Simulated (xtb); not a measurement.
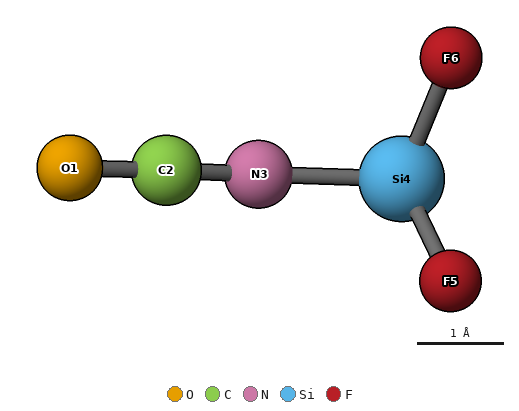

The input geometry (ball-and-stick view, seen on its broad side; atoms are numbered from 1 in the order of the input). Bond lengths as drawn: C–N 1.20 Å, C–O 1.24 Å, F–Si 1.56 to 1.63 Å and N–Si 1.67 Å.

**CF2NOSi: geometry relaxation (part 1 of 5)**

System: CF2NOSi, multiplicity 4.
Method: GFN1-xTB (xtb 6.7.1).

The geometry: force field.

**Output**
```
* xtb version 6.7.1
   ID    Z sym.   atoms
    1    8 o      1
    2    6 c      2
    3    7 n      3
    4   14 si     4
    5    9 f      5, 6

           -------------------------------------------------
          |                Calculation Setup                |
           -------------------------------------------------

          program call               : xtb struc.tmol -c 0 --uhf 3 --opt tight --gfn1 --wbo --molden
          coordinate file            : struc.tmol
          omp threads                :                     1

########################################################################
[WARNING] Please study the warnings concerning your input carefully
-1- prog_main_parseArguments: The use of '--gfn1' is discouraged, please use '--gfn 1' next time
########################################################################

           -------------------------------------------------
          |                 G F N 1 - x T B                 |
           -------------------------------------------------

      * Hamiltonian:
        H0-scaling (s, p, d)           1.850000    2.250000    2.000000
        zeta-weighting                 0.000000
      * Dispersion:
        s8                             2.400000
        a1                             0.630000
        a2                             5.000000
        s9                             0.000000
      * Repulsion:
        kExp                           1.500000
        rExp                           1.000000
      * Coulomb:
        alpha                          2.000000
        third order                    atomic
        anisotropic                    false
      * Halogen bond correction:
        rad-scale                      1.300000
        damping                        0.440000

          ...................................................
          :                      SETUP                      :
          :.................................................:
          :  # basis functions                  30          :
          :  # atomic orbitals                  29          :
          :  # shells                           13          :
          :  # electrons                        33          :
          :  # halogen bonds                     0          :
          :  max. iterations                   250          :
          :  Hamiltonian                  GFN1-xTB          :
          :  restarted?                      false          :
          :  GBSA solvation                  false          :
          :  PC potential                    false          :
          :  electronic temp.          300.0000000     K    :
          :  accuracy                    1.0000000          :
          :  -> integral cutoff          0.2500000E+02      :
          :  -> integral neglect         0.1000000E-07      :
          :  -> SCF convergence          0.1000000E-05 Eh   :
          :  -> wf. convergence          0.2000000E-04 e    :
          :  Broyden damping             0.4000000          :
          :  net charge                          0          :
          :  unpaired electrons                  3          :
          ...................................................

 iter      E             dE          RMSdq      gap      omega  full diag
   1    -22.0350628 -0.220351E+02  0.912E+00    0.03       0.0  T
   2    -22.1006090 -0.655462E-01  0.608E+00    0.01       1.0  T
   3    -22.1186376 -0.180286E-01  0.336E+00    0.02       1.0  T
   4    -22.1509829 -0.323453E-01  0.329E-01    0.03       1.0  T
   5    -22.1516278 -0.644891E-03  0.149E-01    0.02       1.0  T
   6    -22.1517455 -0.117743E-03  0.699E-02    0.02       1.0  T
   7    -22.1517646 -0.190643E-04  0.679E-03    0.02       6.0  T
   8    -22.1517651 -0.545878E-06  0.117E-03    0.02      35.0  T
   9    -22.1517651 -0.938808E-09  0.741E-04    0.02      55.1  T
  10    -22.1517651 -0.111459E-08  0.514E-05    0.02     795.0  T
  11    -22.1517651 -0.224603E-10  0.190E-06    0.02   21477.2  T

   *** convergence criteria satisfied after 11 iterations ***

         #    Occupation            Energy/Eh            Energy/eV
      -------------------------------------------------------------
         1        2.0000           -0.8696717             -23.6650
       ...           ...                  ...                  ...
        12        2.0000           -0.5674078             -15.4400
        13        2.0000           -0.5644962             -15.3607
        14        2.0000           -0.5536776             -15.0663
        15        1.8310           -0.5067538             -13.7895
        16        1.1690           -0.5037278             -13.7071
        17        1.0000           -0.3773423             -10.2680
        18        0.6060           -0.2468024              -6.7158 (HOMO)
        19        0.3940           -0.2459845              -6.6936 (LUMO)
        20                         -0.1308165              -3.5597
        21                         -0.1109870              -3.0201
        22                         -0.0686763              -1.8688
        23                          0.1206512               3.2831
       ...                                ...                  ...
        29                          1.3050424              35.5120
      -------------------------------------------------------------
                  HL-Gap            0.0008179 Eh            0.0223 eV
             Fermi-level           -0.3758171 Eh          -10.2265 eV

 SCC (total)                   0 d,  0 h,  0 min,  0.004 sec
 SCC setup                      ...        0 min,  0.000 sec (  1.229%)
 Dispersion                     ...        0 min,  0.000 sec (  0.540%)
 classical contributions        ...        0 min,  0.000 sec (  0.096%)
 integral evaluation            ...        0 min,  0.001 sec ( 22.588%)
 iterations                     ...        0 min,  0.002 sec ( 40.623%)
 molecular gradient             ...        0 min,  0.001 sec ( 32.679%)
 printout                       ...        0 min,  0.000 sec (  1.959%)

         :::::::::::::::::::::::::::::::::::::::::::::::::::::
         ::                     SUMMARY                     ::
         :::::::::::::::::::::::::::::::::::::::::::::::::::::
         :: total energy             -22.006329977021 Eh    ::
         :: gradient norm              0.217660552457 Eh/a0 ::
         :: HOMO-LUMO gap              0.022256903293 eV    ::
         ::.................................................::
         :: SCC energy               -22.151765143464 Eh    ::
         :: -> electrostatic           0.053168552056 Eh    ::
         :: repulsion energy           0.147240426637 Eh    ::
         :: dispersion energy         -0.001805260194 Eh    ::
         :: halogen bond corr.         0.000000000000 Eh    ::
         :: add. restraining           0.000000000000 Eh    ::
         :: total charge               0.000000000000 e     ::
         :::::::::::::::::::::::::::::::::::::::::::::::::::::

      -----------------------------------------------------------
     |                   =====================                   |
     |                        A N C O P T                        |
     |                   =====================                   |
     |               Approximate Normal Coordinate               |
     |                Rational Function Optimizer                |
      -----------------------------------------------------------

          ...................................................
          :                      SETUP                      :
          :.................................................:
          :   optimization level             tight          :
          :   max. optcycles                   200          :
          :   ANC micro-cycles                  20          :
          :   degrees of freedom                12          :
          :.................................................:
          :   RF solver                   davidson          :
          :   write xtbopt.log                true          :
          :   linear?                        false          :
          :   energy convergence         0.1000000E-05 Eh   :
          :   grad. convergence          0.8000000E-03 Eh/α :
          :   maximum RF displ.          1.0000000          :
          :   Hlow (freq-cutoff)         0.1000000E-01      :
          :   Hmax (freq-cutoff)         5.0000000          :
          :   S6 in model hess.         20.0000000          :
          ...................................................

generating ANC from exact Hessian ...
Using Lindh-Hessian (1995)
 Shifting diagonal of input Hessian by    9.5957799030919541E-003
 Lowest  eigenvalues of input Hessian
    0.000000    0.000000    0.000000    0.000000    0.000000    0.000000
    0.010000    0.011390    0.059200    0.142459    0.193624    0.266674
    0.517116    1.004963    1.214391    1.697947    2.060887    2.943885
 Highest eigenvalues
    0.517116    1.004963    1.214391    1.697947    2.060887    2.943885

........................................................................
.............................. CYCLE    1 ..............................
........................................................................

 iter      E             dE          RMSdq      gap      omega  full diag
   1    -22.1517651 -0.221518E+02  0.652E-07    0.02       0.0  T
   2    -22.1517651  0.177636E-13  0.519E-07    0.02   78661.8  T
   3    -22.1517651 -0.710543E-14  0.981E-08    0.02  100000.0  T
     SCC iter.                  ...        0 min,  0.000 sec
     gradient                   ...        0 min,  0.001 sec
 * total energy  :   -22.0063300 Eh     change       -0.4973799E-13 Eh
   gradient norm :     0.2176605 Eh/α   predicted     0.0000000E+00 (-100.00%)
   displ. norm   :     0.2073822 α      lambda       -0.2976660E-01
   maximum displ.:     0.1554629 α      in ANC's #7, #5, #12, ...

........................................................................
.............................. CYCLE    2 ..............................
........................................................................

 iter      E             dE          RMSdq      gap      omega  full diag
   1    -22.1343729 -0.221344E+02  0.238E-01    0.03       0.0  T
   2    -22.1346493 -0.276453E-03  0.148E-01    0.03       1.0  T
   3    -22.1347417 -0.923252E-04  0.740E-02    0.03       1.0  T
   4    -22.1347474 -0.577259E-05  0.285E-02    0.03       1.4  T
   5    -22.1347499 -0.249478E-05  0.529E-03    0.03       7.7  T
   6    -22.1347500 -0.585525E-07  0.328E-03    0.03      12.5  T
   7    -22.1347500 -0.199124E-07  0.937E-04    0.03      43.6  T
   8    -22.1347500 -0.840227E-08  0.181E-05    0.03    2260.4  T
   9    -22.1347500 -0.270362E-11  0.226E-06    0.03   18042.1  T
     SCC iter.                  ...        0 min,  0.001 sec
     gradient                   ...        0 min,  0.001 sec
 * total energy  :   -22.0241390 Eh     change       -0.1780907E-01 Eh
   gradient norm :     0.0602739 Eh/α   predicted    -0.1552340E-01 ( -12.83%)
   displ. norm   :     0.2661823 α      lambda       -0.4871581E-02
   maximum displ.:     0.2133768 α      in ANC's #2, #1, #7, ...

........................................................................
.............................. CYCLE    3 ..............................
........................................................................

 iter      E             dE          RMSdq      gap      omega  full diag
   1    -22.1307597 -0.221308E+02  0.307E-01    0.32       0.0  T
   2    -22.1308890 -0.129272E-03  0.184E-01    0.32       1.0  T
   3    -22.1308881  0.892082E-06  0.976E-02    0.32       1.0  T
   4    -22.1309247 -0.366574E-04  0.266E-02    0.32       1.5  T
   5    -22.1309282 -0.349142E-05  0.255E-03    0.32      16.0  T
   6    -22.1309282 -0.113643E-07  0.132E-03    0.32      30.9  T
   7    -22.1309282 -0.338990E-08  0.521E-04    0.32      78.4  T
   8    -22.1309282 -0.235733E-08  0.216E-05    0.32    1886.2  T
   9    -22.1309282 -0.209255E-11  0.189E-06    0.32   21630.4  T
     SCC iter.                  ...        0 min,  0.001 sec
     gradient                   ...        0 min,  0.001 sec
 * total energy  :   -22.0332473 Eh     change       -0.9108223E-02 Eh
   gradient norm :     0.0668028 Eh/α   predicted    -0.2608375E-02 ( -71.36%)
   displ. norm   :     0.8208465 α      lambda       -0.3793236E-01
   maximum displ.:     0.7247803 α      in ANC's #2, #1, #3, ...

........................................................................
.............................. CYCLE    4 ..............................
........................................................................

 iter      E             dE          RMSdq      gap      omega  full diag
   1    -22.0624311 -0.220624E+02  0.173E+00    1.37       0.0  T
   2    -22.0610948  0.133625E-02  0.127E+00    1.71       1.0  T
   3    -22.0591260  0.196880E-02  0.105E+00    1.52       1.0  T
   4    -22.0642496 -0.512352E-02  0.366E-01    1.52       1.0  T
   5    -22.0653465 -0.109692E-02  0.340E-02    1.61       1.2  T
   6    -22.0653555 -0.905186E-05  0.702E-03    1.61       5.8  T
   7    -22.0653555 -0.414015E-09  0.455E-03    1.61       9.0  T
   8    -22.0653557 -0.197910E-06  0.543E-04    1.61      75.2  T
   9    -22.0653557 -0.316998E-08  0.852E-05    1.61     478.9  T
  10    -22.0653557  0.336335E-10  0.730E-05    1.61     559.3  T
     SCC iter.                  ...        0 min,  0.001 sec
     gradient                   ...        0 min,  0.001 sec
 * total energy  :   -22.0112496 Eh     change        0.2199768E-01 Eh
   gradient norm :     0.2485705 Eh/α   predicted    -0.3174542E-01 (-244.31%)
   displ. norm   :     0.4322943 α      lambda       -0.7857113E-01
   maximum displ.:     0.3322519 α      in ANC's #2, #1, #3, ...

........................................................................
.............................. CYCLE    5 ..............................
........................................................................
```

The xtb run behind this (6 atoms in its input) took 0.096 s on one thread of Arm Neoverse V2. Command: `xtb struc.tmol -c 0 --uhf 3 --opt tight --gfn1 --wbo --molden > struc.out`. The host was shared with other jobs.
